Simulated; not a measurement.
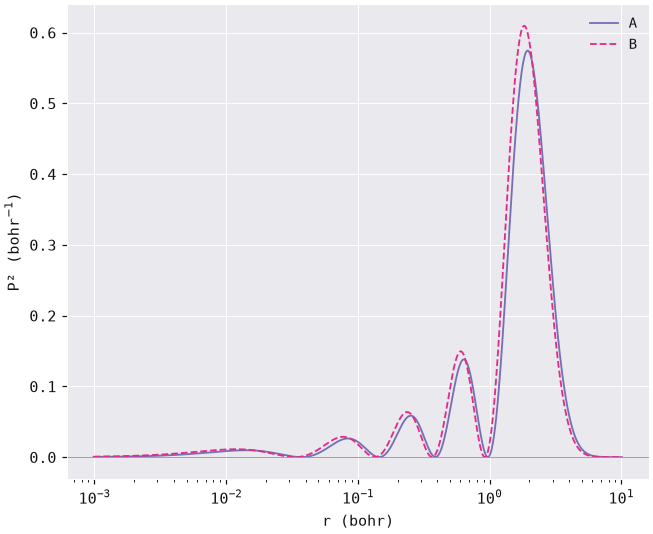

A free Sb atom in [Kr] 4d10 5s2 5p3 (open shells shared over both j by 2j + 1) was computed with two values of the speed of light (atomic units): c = 102.777; c = 205.554. All numbers are computed, not measured: Dirac Kohn-Sham, PBE, spin-unpolarised, spherical densities, point nucleus (the in-house radial solver).

The plot shows P² of the 5s orbital in both runs (large components where relativistic).

### Which curve belongs to which run?

A is c = 205.554 (⟨r⟩ = 2.28 bohr, eigenvalue −12.3 eV); B is c = 102.777 (⟨r⟩ = 2.15 bohr, eigenvalue −13.7 eV). A lower speed of light strengthens relativity, which contracts s and p1/2 orbitals.

Of two timed runs behind this, the shorter took 0.18 s of wall time and the longer 0.19 s, on one thread of Arm Neoverse N1. The hosts were shared with other jobs.
